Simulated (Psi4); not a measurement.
**Run report: CuH2 (charge −1), single-point calculation**

- system: CuH2, charge −1
- method: BP86/pcseg-0, RKS, dispersion D3(BJ)+ATM, ddCOSMO solvent carbon tetrachloride (Psi4 1.11)

The geometry comes from this level: GFN2-xTB.

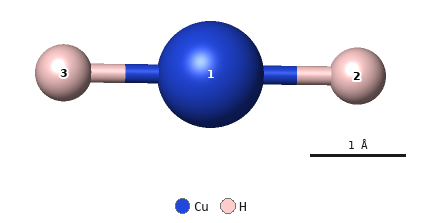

Figure 1. The structure as given in the input (ball-and-stick view, seen on its broad side; atoms are numbered from 1 in the order of the input). Sticks mark near contacts.

Input file (run.py)
```python
import psi4

psi4.set_memory(1600000000)
psi4.set_num_threads(1)
psi4.core.set_output_file('output.dat', False)

with open('cuh2.xyz') as f:
    atoms = ''.join(f.readlines()[2:])
geom = psi4.geometry('-1 1\n' + atoms + 'symmetry c1\nno_reorient\nno_com')

options = {'scf_type': 'pk', 'ddx': True, 'ddx_model': 'cosmo', 'ddx_solvent': 'carbontetrachloride', 'ddx_radii_set': 'uff'}
psi4.set_options(options)

energy_value, wavefunction = psi4.energy('bp86-d3bjatm/pcseg-0', return_wfn=True)
print('E =', round(energy_value, 9))
```

File cuh2.xyz
```
3
CuH2
Cu     0.000160     0.000090     0.000010
H     -0.017570    -0.021680     1.552660
H      0.017410     0.021590    -1.552670
```

Hardware: 1 thread of INTEL XEON PLATINUM @ 2.10GHz (Emerald Rapids), 24 GiB of memory available, shared host.

Launch command:
```bash
python run.py
```

The program's output
```
PCM or DDX continuum solvation does not make use of molecular symmetry: further calculations in C1 point group.

   => Loading Basis Set <=

    Name: PCSEG-0
    Role: ORBITAL
    Keyword: BASIS

   => BP86-D3(BJ)ATM: Empirical Dispersion <=

        s6 =       1.000000
        s8 =       3.282200
        a1 =       0.394600
        a2 =       4.851600
        s9 =       1.000000

         ---------------------------------------------------------
                                   SCF
                              RKS Reference
                        1 Threads,   1525 MiB Core
         ---------------------------------------------------------

  ==> Geometry <==

    Molecular point group: c1
    Full point group: C1

    Geometry (in Angstrom), charge = -1, multiplicity = 1:

       Center              X                  Y                   Z               Mass
    ------------   -----------------  -----------------  -----------------  -----------------
         CU           0.000160000000     0.000090000000     0.000010000000    62.929597720000
         H           -0.017570000000    -0.021680000000     1.552660000000     1.007825032230
         H            0.017410000000     0.021590000000    -1.552670000000     1.007825032230

  Running in c1 symmetry.

  Rotational constants: A = 7873734.93542  B =      3.46806  C =      3.46806 [cm^-1]
  Rotational constants: A = 236048634993.12579  B = 103969.78085  C = 103969.73505 [MHz]
  Nuclear repulsion =   19.934691780152871

  Charge       = -1
  Multiplicity = 1
  Electrons    = 32
  Nalpha       = 16
  Nbeta        = 16

  ==> Algorithm <==

  SCF Algorithm Type is PK.
  DIIS enabled.
  MOM disabled.
  Fractional occupation disabled.
  Guess Type is SAD.
  Energy threshold   = 1.00e-06
  Density threshold  = 1.00e-06
  Integral threshold = 1.00e-12

  ==> Primary Basis <==

  Basis Set: PCSEG-0
    Blend: PCSEG-0
    Number of shells: 14
    Number of basis functions: 28
    Number of Cartesian functions: 30
    Spherical Harmonics?: true
    Max angular momentum: 2

  ==> DFT Potential <==

   => LibXC <=

    Version 7.1.2

   => Composite Functional: BP86-D3BJATM <=

    BP86 GGA Exchange-Correlation Functional

    Deriv               =              1
    GGA                 =           TRUE
    Meta                =          FALSE

    Exchange Hybrid     =          FALSE
    MP2 Hybrid          =          FALSE

   => Exchange Functionals <=

    1.0000     XC_GGA_X_B88

   => Correlation Functionals <=

    1.0000     XC_GGA_C_P86

   => LibXC Density Thresholds  <==

    XC_GGA_C_P86:  1.00E-15
    XC_GGA_X_B88:  1.00E-15

   => Molecular Quadrature <=

    Radial Scheme          =       TREUTLER
    Pruning Scheme         =           NONE
    Nuclear Scheme         =       TREUTLER

    Blocking Scheme        =         OCTREE
    BS radius alpha        =              1
    Pruning alpha          =              1
    Radial Points          =             75
    Spherical Points       =            302
    Total Points           =          65506
    Total Blocks           =            551
    Max Points             =            256
    Max Functions          =             28
    Weights Tolerance      =       1.00E-15

  +----------------------------------------------------------------+
  |                                                                |
  |                        888      888 Y8b    d8Y                 |
  |                        888      888  Y8b  d8Y                  |
  |                        888      888   Y8888Y                   |
  |                    .d88888  .d88888    Y88Y                    |
  |                   d88  888 d88  888    d88b                    |
  |                   888  888 888  888   d8888b                   |
  |                   Y88b 888 Y88b 888  d8Y  Y8b                  |
  |                     Y88888   Y88888 d8Y    Y8b                 |
  |                                                                |
  |                              |
  |                         Version: 0.7.0                         |
  |                                                                |
  +----------------------------------------------------------------+
    enable_fmm              = True
    eta                     = 0.1
    fmm_local_lmax          = 6
    fmm_multipole_lmax      = 9
    incore                  = False
    jacobi_n_diis           = 20
    lmax                    = 9
    logfile                 =
    maxiter                 = 100
    n_lebedev               = 302
    n_proc                  = 1
    shift                   = -1.0
    solvent_kappa           = 0.0
    solvent_epsilon         = 2.228
    solvent_epsilon_optical = 2.129
    tol                     = 1e-08

    DDX numerical integration setup:

    dft_block_scheme     = ATOMIC
    dft_nuclear_scheme   = BECKE
    dft_pruning_scheme   = ROBUST
    dft_radial_points    = 35
    dft_radial_scheme    = BECKE
    dft_spherical_points = 110

    Cavity sphere setup (in Angstrom):

    Charge       X            Y            Z          Radius
    ------   ----------   ----------   ----------   ----------
     29.00     0.000160     0.000090     0.000010     1.922250
      1.00    -0.017570    -0.021680     1.552660     1.587300
      1.00     0.017410     0.021590    -1.552670     1.587300

    Cavity sphere setup (in Bohr):

    Charge       X            Y            Z          Radius
    ------   ----------   ----------   ----------   ----------
     29.00     0.000302     0.000170     0.000019     3.632526
      1.00    -0.033202    -0.040969     2.934102     2.999562
      1.00     0.032900     0.040799    -2.934121     2.999562

  ==> Integral Setup <==

  Using in-core PK algorithm.
   Calculation information:
      Number of atoms:                   3
      Number of AO shells:              14
      Number of primitives:             27
      Number of atomic orbitals:        30
      Number of basis functions:        28

      Integral cutoff                 1.00e-12
      Number of threads:                 1

  Performing in-core PK
  Using 165242 doubles for integral storage.
  We computed 5565 shell quartets total.
  Whereas there are 5565 unique shell quartets.

  ==> DiskJK: Disk-Based J/K Matrices <==

    J tasked:                  Yes
    K tasked:                   No
    wK tasked:                  No
    Memory [MiB]:             1100
    Schwarz Cutoff:          1E-12

  Cached 100.0% of DFT collocation blocks in 0.043 [GiB].

  Minimum eigenvalue in the overlap matrix is 1.1251629667E-01.
  Reciprocal condition number of the overlap matrix is 3.6123905022E-02.
    Using symmetric orthogonalization.

  ==> Pre-Iterations <==

  SCF Guess: Superposition of Atomic Densities via on-the-fly atomic UHF (no occupation information).

   -------------------------
    Irrep   Nso     Nmo
   -------------------------
     A         28      28
   -------------------------
    Total      28      28
   -------------------------

  ==> Iterations <==

                        Total Energy        Delta E     RMS |[F,P]|

   @RKS iter SAD: -1635.67277089786171   -1.63567e+03   0.00000e+00
   @RKS iter   1: -1635.25182562740042    4.20945e-01   1.17020e-01 ADIIS
   @RKS iter   2: -1606.04919476590771    2.92026e+01   2.45124e-01 ADIIS
   @RKS iter   3: -1633.19248538363627   -2.71433e+01   1.47719e-01 ADIIS
   @RKS iter   4: -1638.37755371966978   -5.18507e+00   4.65925e-03 DIIS/ADIIS
   @RKS iter   5: -1638.37001026044732    7.54346e-03   1.05495e-02 DIIS/ADIIS
   @RKS iter   6: -1638.39890968270129   -2.88994e-02   1.99255e-03 DIIS/ADIIS
   @RKS iter   7: -1638.40001996379669   -1.11028e-03   7.75831e-05 DIIS
   @RKS iter   8: -1638.40002231817266   -2.35438e-06   5.05353e-05 DIIS
   @RKS iter   9: -1638.40002275665483   -4.38482e-07   9.15832e-06 DIIS
   @RKS iter  10: -1638.40002277203484   -1.53800e-08   1.89007e-07 DIIS
  Energy and wave function converged.

  ==> Post-Iterations <==

   Electrons on quadrature grid:
      Ntotal   =   31.9999997395 ; deviation = -2.605e-07

    Orbital Energies [Eh]
    ---------------------

    Doubly Occupied:

       1A   -321.589750     2A    -37.888288     3A    -33.630747
       4A    -33.617523     5A    -33.617522     6A     -3.848674
       7A     -2.238916     8A     -2.203252     9A     -2.203249
      10A     -0.177824    11A     -0.097229    12A     -0.052025
      13A     -0.030214    14A     -0.030211    15A     -0.018472
      16A     -0.018453

    Virtual:

      17A      0.143769    18A      0.225552    19A      0.369631
      20A      0.369645    21A      0.514629    22A      0.819551
      23A      0.856280    24A      1.727492    25A      1.727500
      26A      1.739050    27A      1.739115    28A      1.962475

    Final Occupation by Irrep:
              A
    DOCC [    16 ]
    NA   [    16 ]
    NB   [    16 ]

  @RKS Final Energy: -1638.40002277203484

   => Energetics <=

    Nuclear Repulsion Energy =             19.9346917801528711
    One-Electron Energy =               -2329.9300512161307779
    Two-Electron Energy =                 739.8760817131482099
    DFT Exchange-Correlation Energy =     -68.2207219311348183
    Empirical Dispersion Energy =          -0.0011815240964454
    VV10 Nonlocal Energy =                  0.0000000000000000
    DD Solvation Energy =                 -0.0588415939737220
    Total Energy =                      -1638.4000227720348448

Computation Completed

Properties will be evaluated at   0.000000,   0.000000,   0.000000 [a0]

Properties computed using the SCF density matrix

 Multipole Moments:

 ------------------------------------------------------------------------------------
     Multipole            Electronic (a.u.)      Nuclear  (a.u.)        Total (a.u.)
 ------------------------------------------------------------------------------------

 L = 1.  Multiply by 2.5417464519 to convert [e a0] to [Debye]
 Dipole X            :         -0.0084010            0.0084660            0.0000650
 Dipole Y            :         -0.0047257            0.0047621            0.0000364
 Dipole Z            :         -0.0005110            0.0005291            0.0000181
 Magnitude           :                                                    0.0000766

 ------------------------------------------------------------------------------------

	total time  =          3 seconds =       0.05 minutes
```

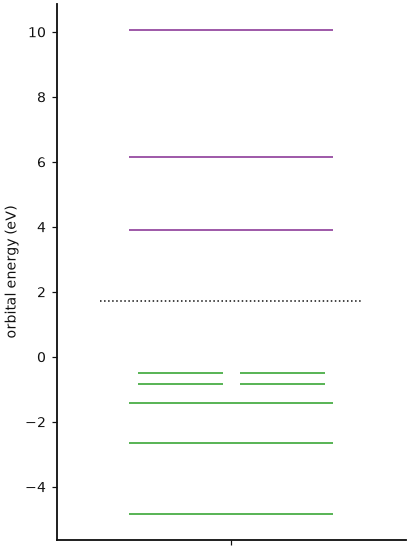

Figure 2. Orbital energies near the frontier; the dotted line parts filled from empty levels, and levels within 0.02 eV of each other stand side by side. Highest filled −0.50 eV, lowest empty 3.91 eV, 4.41 eV apart.

Summary

```csv
quantity,value
outcome,converged
total energy,−1638.400023 hartree
dispersion energy,−0.001182 hartree
solvation energy,−0.058842 hartree
basis functions,28
HOMO,−0.50 eV
LUMO,3.91 eV
wall time,4.2 s
peak memory,0.27 GiB
```
